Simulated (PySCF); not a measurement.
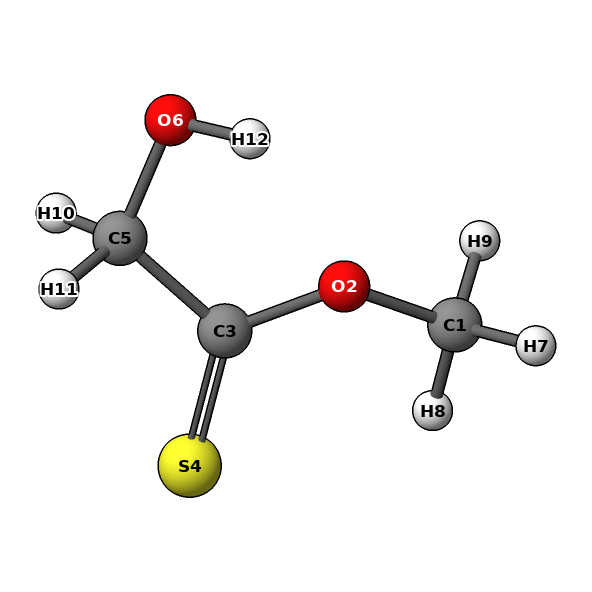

The questions are on isotropic NMR shieldings of the H atoms. Geometry: an image of a reaction path computed with GFN2-xTB, not a minimum. Properties computed with GIAO PBE0/pcSseg-1 NMR shielding, non-relativistic, gas phase (PySCF 2.14.0).

Give the isotropic NMR shieldings of the H atoms atom by atom.

```
atom  σ (ppm)
  H7    27.61
  H8    25.61
  H9    28.00
 H10    26.76
 H11    26.68
 H12    30.11
```

Run time: the PBE0/pcSseg-1 NMR shielding run behind this (12 atoms in its input) took 29 s of wall time on one thread of Intel Xeon at 2.5 GHz, with a peak memory of 0.7 GiB. The host was shared with other jobs, which can slow a run.
